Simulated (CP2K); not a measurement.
# BH2ClO (SMILES OBCl): HF-D4/ccGRB-T (core potential, admm exchange OPTX, admm type ADMM2, ngrids 4)

Aim: the vertical electron affinity of BH2ClO at HF-D4/ccGRB-T (core potential, admm exchange OPTX, admm type ADMM2, ngrids 4), from 2 runs. 

The calculation is run with CP2K 2026.2.

3 further runs of the same task are left out: 3 set aside as unsound or not needed.

## 1. The structure to begin with

The species is BH2ClO (5 atoms), meant as a singlet with charge 0. As SMILES, `OBCl`. The coordinates come from a PBE0-D4/def2-TZVP relaxation. This is one conformer, not always the lowest.

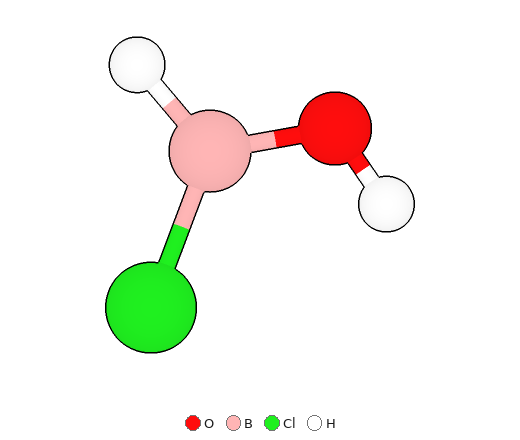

Viewed from a chosen angle; oxygen red, boron pink, chlorine green, hydrogen white.

## 2. The energy at HF-D4/ccGRB-T (core potential, admm exchange OPTX, admm type ADMM2, ngrids 4)

Contents of qs.inp:

```
&global
 project_name qs
 run_type ENERGY
 print_level MEDIUM
&end global
&force_eval
 method QUICKSTEP
 &dft
  basis_set_file_name BASIS_ccGRB_UZH
  basis_set_file_name BASIS_ADMM_UZH
  potential_file_name POTENTIAL_UZH
  &qs
   method GAPW
   eps_default 1.0E-10
  &end qs
  &mgrid
   cutoff 280
   rel_cutoff 60
   ngrids 4
  &end mgrid
  &poisson
   periodic NONE
   poisson_solver MULTIPOLE
  &end poisson
  &scf
   scf_guess ATOMIC
   eps_scf 1.0E-07
   max_scf 80
   added_mos 10
   &diagonalization
    algorithm STANDARD
   &end diagonalization
   &mixing
    method DIRECT_P_MIXING
    alpha 0.4
   &end mixing
  &end scf
  &xc
   &xc_functional NONE
   &end xc_functional
   &hf
    fraction 1
    &screening
     eps_schwarz 1.0E-09
    &end screening
    &memory
     max_memory 1050
    &end memory
   &end hf
   &vdw_potential
    potential_type PAIR_POTENTIAL
    &pair_potential
     type DFTD4
     reference_functional HF
    &end pair_potential
   &end vdw_potential
  &end xc
  &auxiliary_density_matrix_method
   admm_type ADMM2
   exch_correction_func OPTX
  &end auxiliary_density_matrix_method
  &print
   &moments
    periodic F
    reference COM
    max_moment 1
   &end moments
   &mo ON
    energies T
    occupation_numbers T
    ndigits 6
    &each
     qs_scf 0
    &end each
    add_last NUMERIC
   &end mo
   &hirshfeld OFF
   &end hirshfeld
  &end print
 &end dft
 &subsys
  &cell
   abc 12.7 12.3 11
   periodic NONE
  &end cell
  &coord
   O     -0.863300    -0.618600    -0.002900
   B      0.379000    -0.137200     0.137900
   Cl     0.788600     1.496000    -0.395300
   H     -1.477700     0.001200    -0.409700
   H      1.223300    -0.815100     0.628600
  &end coord
  &topology
   &center_coordinates
   &end center_coordinates
  &end topology
  &kind O
   basis_set ORB ccGRB-T-q6
   basis_set AUX_FIT admm-dz-q6
   potential GTH-PBE0-q6
  &end kind
  &kind B
   basis_set ORB ccGRB-T-q3
   basis_set AUX_FIT admm-dz-q3
   potential GTH-PBE0-q3
  &end kind
  &kind Cl
   basis_set ORB ccGRB-T-q7
   basis_set AUX_FIT admm-dz-q7
   potential GTH-PBE0-q7
  &end kind
  &kind H
   basis_set ORB ccGRB-T-q1
   basis_set AUX_FIT admm-dz-q1
   potential GTH-PBE0-q1
  &end kind
 &end subsys
&end force_eval
```

Started as:

```
$ OMP_NUM_THREADS=1 cp2k.psmp qs.inp > qs.out
```

The log of the run, cut to the lines that bear on the results:

```text
CP2K| version string:                                       CP2K version 2026.2
[...]
 GLOBAL| Method name                                                        CP2K
[...]
 GLOBAL| Run type                                                         ENERGY
[...]
 DFT| Spin restricted Kohn-Sham (RKS) calculation                            RKS
 DFT| Multiplicity                                                             1
[...]
 DFT| Charge                                                                   0
[...]
 QS| Method:                                                                GAPW
[...]
 QS| Density cutoff [a.u.]:                                                140.0
[...]
 QS| Relative density cutoff [a.u.]:                                        30.0
[...]
                             - Atoms:                                          5
[...]
                             - Spherical basis functions:                    115
[...]
 Number of electrons:                                                         18
[...]
     1 P_Mix/Diag. 0.40E+00    3.5     1.33103061       -32.3865635665 -3.24E+01
[...]
    18 DIIS/Diag.  0.16E-06    3.8     0.00000010       -34.3916712238 -2.49E-13
  *** SCF run converged in    18 steps ***
[...]
  Overlap energy of the core charge distribution:               0.00000134404642
  Self energy of the core charge distribution:                -83.77713604214649
  Core Hamiltonian energy:                                     22.25195326514361
  Hartree energy:                                              65.41965387651085
  Exchange-correlation energy:                                  0.25989071099707
  Hartree-Fock Exchange energy:                                -7.17556609517619
  Dispersion energy:                                           -0.00955953941773
[...]
                     Mulliken Population Analysis
 #  Atom  Element  Kind  Atomic population                           Net charge
       1     O        1          6.335672                             -0.335672
       2     B        2          2.804401                              0.195599
       3     Cl       3          7.340805                             -0.340805
       4     H        4          0.691688                              0.308312
       5     H        4          0.827434                              0.172566
 # Total charge                             18.000000                 -0.000000
[...]
  Dipole moment [Debye]
    X= -0.9485629E+00 Y= -0.1673530E-01 Z= -0.2446854E+00  Total=      0.9797564
 ENERGY| Total FORCE_EVAL ( QS ) energy [hartree]            -34.391671223751622
[...]
```

Wall time 70 s (1 thread of AMD EPYC 7R43 (Zen 3), shared host); peak memory 1 GiB.

## 3. The doublet anion, same level

Contents of mol.inp:

```
&GLOBAL
 PROJECT_NAME mol
 RUN_TYPE ENERGY
 PRINT_LEVEL MEDIUM
&END

&FORCE_EVAL
 METHOD Quickstep
 &DFT
  BASIS_SET_FILE_NAME BASIS_ccGRB_UZH
  BASIS_SET_FILE_NAME BASIS_ADMM_UZH
  POTENTIAL_FILE_NAME POTENTIAL_UZH
  CHARGE -1
  MULTIPLICITY 2
  LSD T
  &QS
   METHOD GAPW
   EPS_DEFAULT 1.0E-10
  &END
  &MGRID
   CUTOFF 280
   REL_CUTOFF 60
   NGRIDS 4
  &END
  &POISSON
   PERIODIC NONE
   POISSON_SOLVER MULTIPOLE
  &END
  ! self-consistent field
  &SCF
   SCF_GUESS ATOMIC
   EPS_SCF 1.0E-07
   MAX_SCF 60
   ADDED_MOS 3
   &DIAGONALIZATION
    ALGORITHM STANDARD
   &END
   &MIXING
    METHOD DIRECT_P_MIXING
    ALPHA 0.4
   &END
  &END
  ! exchange and correlation
  &XC
   &XC_FUNCTIONAL NONE
   &END
   ! exact exchange
   &HF
    FRACTION 1
    &SCREENING
     EPS_SCHWARZ 1.0E-09
    &END
    &MEMORY
     MAX_MEMORY 1050
    &END
   &END
   &VDW_POTENTIAL
    POTENTIAL_TYPE PAIR_POTENTIAL
    &PAIR_POTENTIAL
     TYPE DFTD4
     REFERENCE_FUNCTIONAL HF
    &END
   &END
  &END
  &AUXILIARY_DENSITY_MATRIX_METHOD
   ADMM_TYPE ADMM2
   EXCH_CORRECTION_FUNC OPTX
  &END
  ! extra output
  &PRINT
   &MOMENTS
    PERIODIC F
    REFERENCE COM
    MAX_MOMENT 1
   &END
   &MO ON
    ENERGIES T
    OCCUPATION_NUMBERS T
    NDIGITS 6
    &EACH
     QS_SCF 0
    &END
    ADD_LAST NUMERIC
   &END
   &HIRSHFELD OFF
   &END
  &END
 &END
 &SUBSYS
  ! box in angstrom
  &CELL
   ABC 12.7 12.3 11
   PERIODIC NONE
  &END
  &COORD
   O     -0.863300    -0.618600    -0.002900
   B      0.379000    -0.137200     0.137900
   Cl     0.788600     1.496000    -0.395300
   H     -1.477700     0.001200    -0.409700
   H      1.223300    -0.815100     0.628600
  &END
  &TOPOLOGY
   &CENTER_COORDINATES
   &END
  &END
  &KIND O
   BASIS_SET ORB ccGRB-T-q6
   BASIS_SET AUX_FIT admm-dz-q6
   POTENTIAL GTH-PBE0-q6
  &END
  &KIND B
   BASIS_SET ORB ccGRB-T-q3
   BASIS_SET AUX_FIT admm-dz-q3
   POTENTIAL GTH-PBE0-q3
  &END
  &KIND Cl
   BASIS_SET ORB ccGRB-T-q7
   BASIS_SET AUX_FIT admm-dz-q7
   POTENTIAL GTH-PBE0-q7
  &END
  &KIND H
   BASIS_SET ORB ccGRB-T-q1
   BASIS_SET AUX_FIT admm-dz-q1
   POTENTIAL GTH-PBE0-q1
  &END
 &END
&END
```

Started as:

```
$ OMP_NUM_THREADS=1 cp2k.psmp -i mol.inp -o mol.out
```

The log of the run, cut to the lines that bear on the results:

```text
CP2K| version string:                                       CP2K version 2026.2
[...]
 GLOBAL| Method name                                                        CP2K
[...]
 GLOBAL| Run type                                                         ENERGY
[...]
 DFT| Spin unrestricted (spin-polarized) Kohn-Sham calculation               UKS
 DFT| Multiplicity                                                             2
[...]
 DFT| Charge                                                                  -1
[...]
 QS| Method:                                                                GAPW
[...]
 QS| Density cutoff [a.u.]:                                                140.0
[...]
 QS| Relative density cutoff [a.u.]:                                        30.0
[...]
                             - Atoms:                                          5
[...]
                             - Spherical basis functions:                    115
[...]
 Number of electrons:                                                         10
[...]
     1 P_Mix/Diag. 0.40E+00    7.9     0.77913343       -32.7146466748 -3.27E+01
[...]
    36 DIIS/Diag.  0.42E-07    5.6     0.00000006       -34.3056406691 -4.48E-13
  *** SCF run converged in    36 steps ***
[...]
  Overlap energy of the core charge distribution:               0.00000134404642
  Self energy of the core charge distribution:                -83.77713604214649
  Core Hamiltonian energy:                                     22.70812256290593
  Hartree energy:                                              65.31102570868644
  Exchange-correlation energy:                                  0.24674816757979
  Hartree-Fock Exchange energy:                                -7.42830865564611
  Dispersion energy:                                           -0.01216057848107
[...]
  Ideal and single determinant S**2 :                    0.750000       0.763237
[...]
  Dipole moment [Debye]
    X= -0.1682718E+01 Y=  0.2567256E+01 Z= -0.1459111E+01  Total=      3.3987274
 ENERGY| Total FORCE_EVAL ( QS ) energy [hartree]            -34.305640669085385
[...]
```

Wall time 3.8 min (1 thread of AMD EPYC 7R43 (Zen 3), shared host); peak memory 1.3 GiB.

## 4. What came out

Level: HF-D4/ccGRB-T (core potential, admm exchange OPTX, admm type ADMM2, ngrids 4).

| quantity | value |
| --- | --- |
| singlet BH2ClO: total energy | -34.39167 Eh |
| singlet BH2ClO: dipole moment | 0.98 D |
| singlet BH2ClO: HOMO energy | -12.67 eV |
| singlet BH2ClO: LUMO energy | 2.48 eV |
| singlet BH2ClO: HOMO–LUMO gap | 15.14 eV |
| singlet BH2ClO: dispersion energy | -25.10 kJ/mol |
| doublet anion: total energy | -34.30564 Eh |
| doublet anion: HOMO energy (highest over α and β) | 2.07 eV |
| doublet anion: LUMO energy (lowest over α and β) | 8.22 eV |
| doublet anion: dispersion energy | -31.93 kJ/mol |
| doublet anion: ⟨S²⟩ | 0.763 |
| vertical electron affinity (to the doublet anion) | -2.341 eV |

**Reading.** The anion lies 2.34 eV (226 kJ/mol) above the neutral: the electron isn't bound at this level, and such a value depends on the basis. Without diffuse functions anions come out too high. Hartree–Fock misses the correlation that binds many anions. The HOMO (doublet anion) lies at positive energy, 2.07 eV: the electron is unbound at this level or held by a compact basis; values depend on the basis.
